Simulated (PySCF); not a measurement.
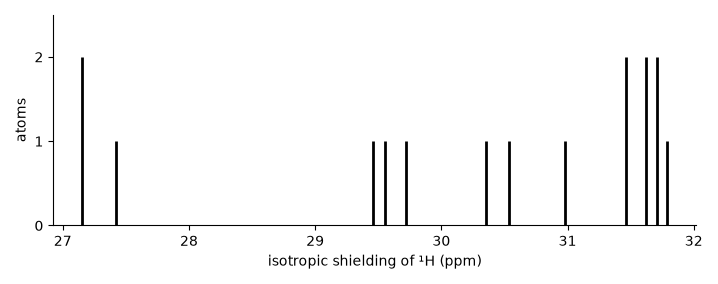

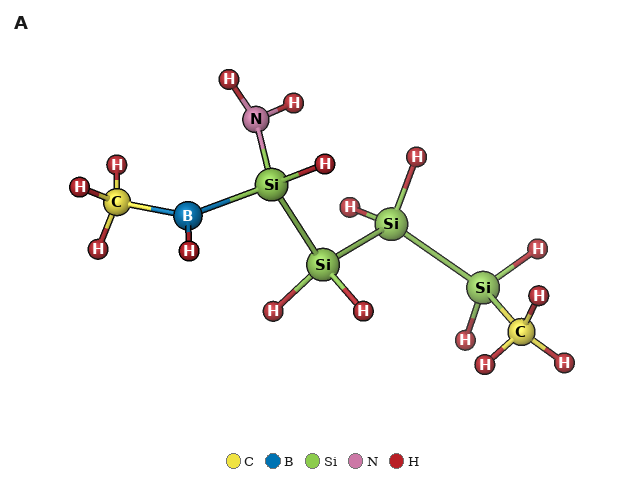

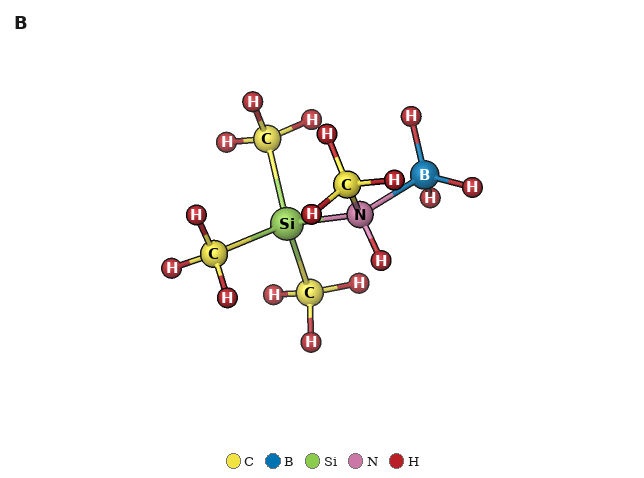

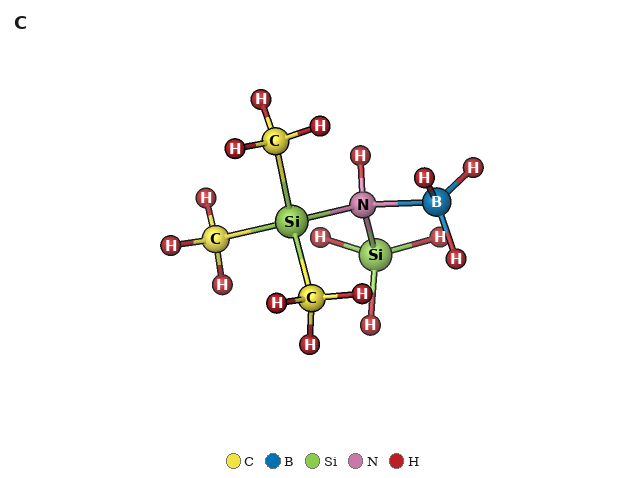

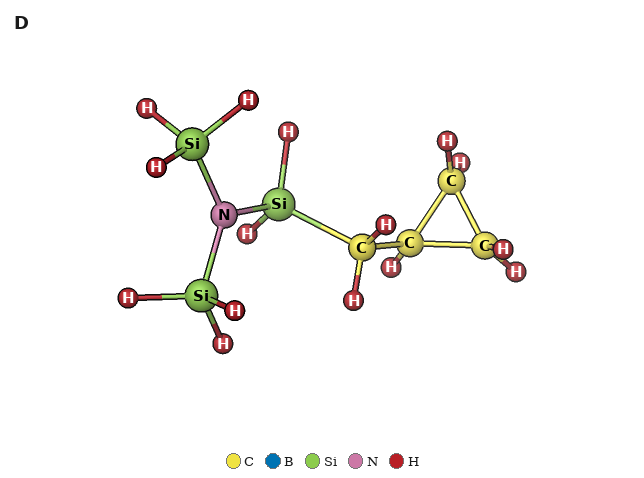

The sticks are computed shieldings of one of the molecules, for one fixed geometry (GFN2-xTB) with near-equal lines merged to their mean. Low shielding means a high chemical shift. Method: GIAO PBE0/pcSseg-1 NMR shielding, non-relativistic, gas phase (PySCF 2.14.0).

Which molecule gives this pattern?

C, `[BH3-][N@@H+]([SiH3])[Si](C)(C)C`. Its 16 H atoms give lines at 27.16 (2 atoms), 27.42, 29.46, 29.55, 29.72, 30.36, 30.54, 30.98, 31.46 (2 atoms), 31.63 (2 atoms), 31.71 (2 atoms), 31.79 ppm.

The geometry is semi-empirical. Around B, Si such bond lengths and angles can be off by a tenth of an ångström or more and by several degrees, and values that hang on the shape move with them.

Run times: 4 timed runs behind this (PBE0/pcSseg-1 NMR shielding; inputs of 23 to 24 atoms) took 71 s to 1.9 min of wall time each, on one thread of Arm Neoverse N1. The hosts were shared with other jobs, which can slow a run.
